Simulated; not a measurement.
# Atoms in NaLuSe₂

NaLuSe₂ (space group P4̄m2, No. 115), a = 4.315 Å and c = 6.851 Å. Cell and atoms were relaxed with PBEsol.

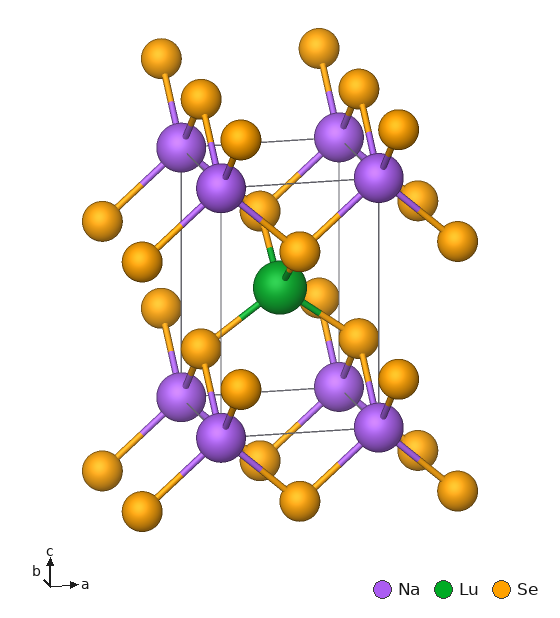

Thin lines mark the conventional cell. Atoms beyond the cell are drawn where they complete the neighbours of those inside.

## Read from the plot

1. By how many Se atoms is Na surrounded, and in which shape?
2. How many Se atoms surround each Lu, and how are they arranged?

## Answers

1. Four Se, at the corners of a distorted tetrahedron, 2.86 Å away.
2. Four Se, at the corners of a regular tetrahedron, 2.65 Å away.

This arrangement was built for the calculation; it isn't taken from a measured crystal.

The run (cell relaxation, PBEsol, NaLuSe2, 4 atoms, k-mesh 6×6×4, cutoff 420 eV) took 12 s on 4 threads of Arm Neoverse V1, shared host.
